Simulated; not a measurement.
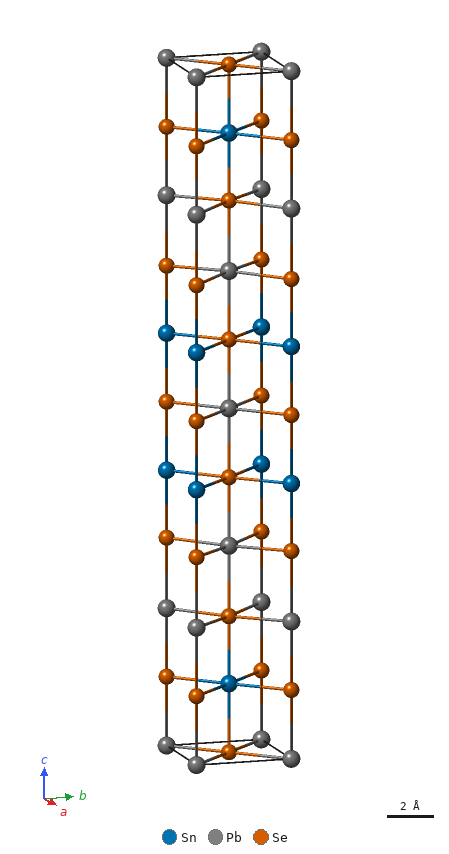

The image is a ball-and-stick drawing of a crystal, viewed slightly off an axis. The edges of the conventional unit cell are marked.

Sn$_{2}$Pb$_{3}$Se$_{5}$, space group I4/mmm (No. 139), a = 4.355 Å, b = 4.355 Å, c = 30.793 Å, α = 90.00°, β = 90.00°, γ = 90.00°. Starting structure: a structure type filled with these elements by a generator (whether the compound takes this form wasn't checked). Earlier steps of the study, as a rule a relaxation of our own, may have changed the cell and positions, so they can lie some per cent off the listed ones. A calculation with the program used it as input.

This one geometry was computed with an electronic-structure code (DFT, plane waves, PAW) at three levels of theory: PBE, r2SCAN and PBEsol.

Question: Which level gives the highest pressure at this volume, and what does that say about its equilibrium volume?

Answer: Highest: PBE (0.0 GPa), which points to the largest equilibrium volume. Lowest, with the smallest volume: PBEsol (-2.7 GPa). Levels within 0.5 GPa of each other can't be told apart.

Question: How does the band gap change with the level of theory?

Answer: PBEsol: a gap of 0.04 eV, direct; PBE: a gap of 0.06 eV, direct; r2SCAN: a gap of 0.11 eV, direct.

Question: Collect the results in a table.

Answer:
| level | cutoff (eV) | k-mesh of the run's cell | gap (eV) | pressure (GPa) |
| --- | --- | --- | --- | --- |
| PBE | 420 | 12×12×12 | 0.06 | 0.0 |
| r2SCAN | 500 | 12×12×12 | 0.11 | -1.0 |
| PBEsol | 420 | 12×12×12 | 0.04 | -2.7 |

Gaps are taken on the k-mesh, the band path or extra points of each run.

Wall times with 10 atoms in the input: PBE single point, 4.1 min; PBEsol single point, 4.6 min; r2SCAN single point, 6.7 min. They ran on 4 threads of Intel Xeon Platinum 8488C (Sapphire Rapids). Launch command: `dft run input.yaml --threads 4 --pin off --max-ram 8192MiB --backend cpu --events-out ev --progress --plain --runs-dir out`. This isn't a like-for-like benchmark. The hosts were shared, so the times are rough. The program was a development build.
